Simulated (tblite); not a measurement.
```xyz
13
charge 0, multiplicity 1
C    -2.8828   -0.0449   -0.5815
S    -1.6525   -0.8506    0.5028
B    -0.1125   -0.0712    0.0208
N     1.0784   -0.4307    0.6580
Si    2.6988    0.1263    0.3453
H    -3.4046    0.7173   -0.0103
H    -2.3854    0.3980   -1.4368
H    -3.5839   -0.8075   -0.9048
H    -0.1088    0.7272   -0.8339
H     0.9945   -1.1279    1.3835
H     3.5035   -0.5067    1.3895
H     2.7347    1.5861    0.4435
H     3.1162   -0.2986   -0.9937
```

Work out the structure from the coordinates.

It has 13 atoms: 1 carbon, 8 hydrogen, 1 boron, 1 nitrogen, 1 sulfur and 1 silicon (CH8BNSSi). As SMILES it reads `CSBN[SiH3]`. It has no ring. Among its groups: Si–H bond, Si–N bond, B–H bond. This geometry has C1 symmetry. Coordination: 1 C tetrahedral; 1 S bent; 1 B trigonal planar; 1 N trigonal planar; 1 Si tetrahedral.

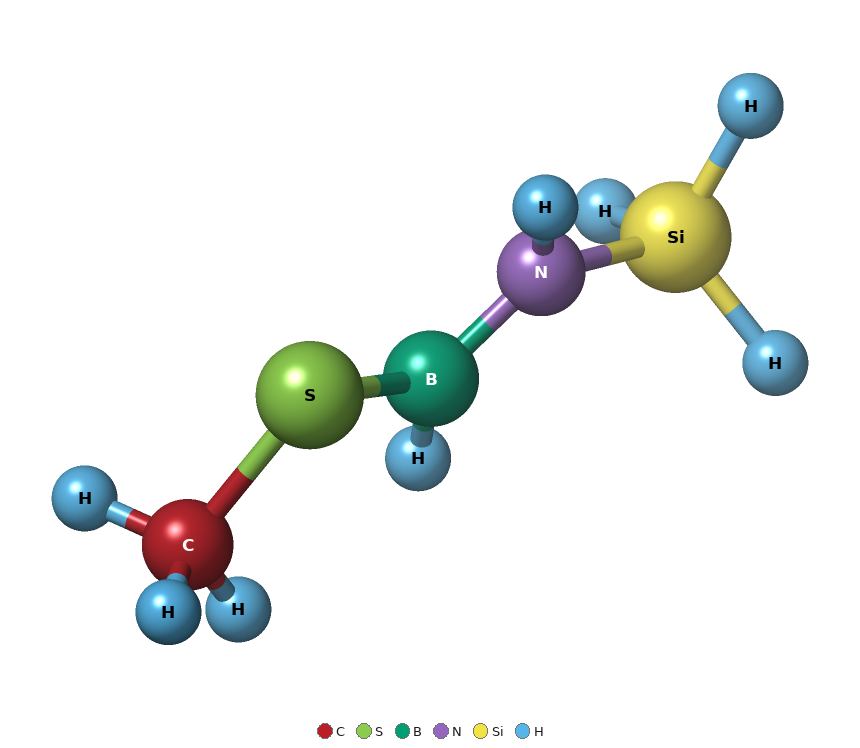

(Drawn from a calculation with tblite.)

Run time: the GFN2-xTB harmonic vibrations run behind this (13 atoms in its input) took 0.33 s of wall time on one thread of Arm Neoverse V1, with a peak memory of 0.18 GiB. The host was shared, so the time is rough.
